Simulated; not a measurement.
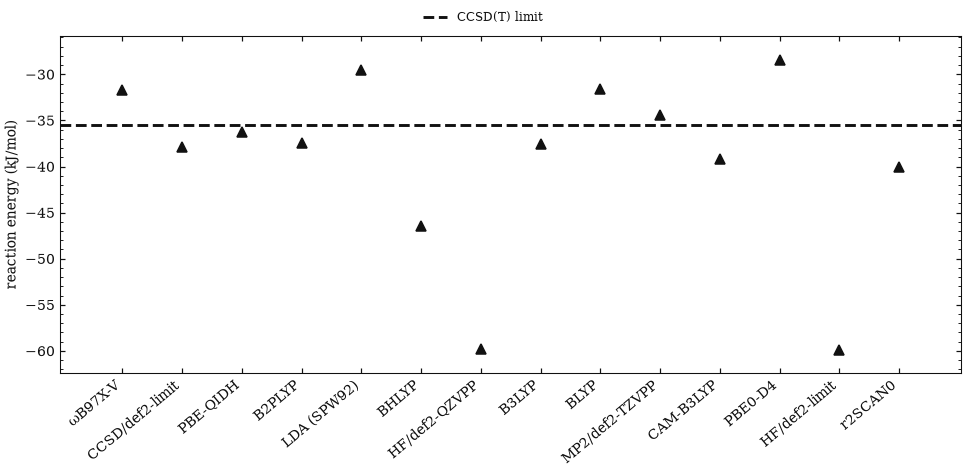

Electronic reaction energy of SiBr₃Cl (Cl[Si](Br)(Br)Br) + HfF₄ ([F][Hf]([F])([F])[F]) → SiBr₂ClF (F[Si](Cl)(Br)Br) + HfBrF₃ ([F][Hf]([F])([F])[Br]) (SMILES in brackets) at several levels (functionals in def2-TZVPP unless a basis is named), isolated molecules at PBE0-D4 triple-zeta geometries, minima by their frequencies, no zero-point or thermal terms. The line is frozen-core CCSD(T) at the basis limit (MP2 extrapolated from triple and quadruple zeta, plus CCSD(T) less MP2 in a smaller set). PBE-QIDH and B2PLYP hold a correlation term that converges slowly with the basis, so part of the distance to the limit is basis error. No dispersion term is added to PBE-QIDH, B2PLYP, BHLYP, B3LYP, BLYP, CAM-B3LYP and r2SCAN0. The distance of MP2/def2-TZVPP to the limit includes basis error. Core potentials past Kr. The limit lies 4.8 kJ/mol from CCSD(T)/def2-TZVPP, so the line itself is uncertain by a part of that.

Question: What do zero-point energy and temperature add?

Answer: Zero-point change 1.8 kJ/mol; at 298.15 K and 1 bar the CCSD(T) limit plus thermal terms gives an enthalpy of reaction of −34.2 and a free energy of −40.3 kJ/mol (harmonic PBE0-D4 modes, ideal gas).

Question: Give the values.

Answer:
```
          level  kJ/mol  less CCSD(T) limit
        ωB97X-V   −31.7                 3.8
CCSD/def2-limit   −37.9                −2.4
       PBE-QIDH   −36.3                −0.8
         B2PLYP   −37.5                −2.0
    LDA (SPW92)   −29.5                 6.0
          BHLYP   −46.5               −11.0
  HF/def2-QZVPP   −59.8               −24.2
          B3LYP   −37.6                −2.1
           BLYP   −31.6                 3.9
 MP2/def2-TZVPP   −34.4                 1.1
      CAM-B3LYP   −39.2                −3.7
        PBE0-D4   −28.4                 7.1
  HF/def2-limit   −59.9               −24.4
        r2SCAN0   −40.1                −4.6
  CCSD(T) limit   −35.5                 0.0
```

Caveats: no scalar relativity up to krypton; outer-core shells are correlated without core-valence functions, which makes the correlated values less sure; spin-orbit coupling is left out, and with Hf it can shift these values.
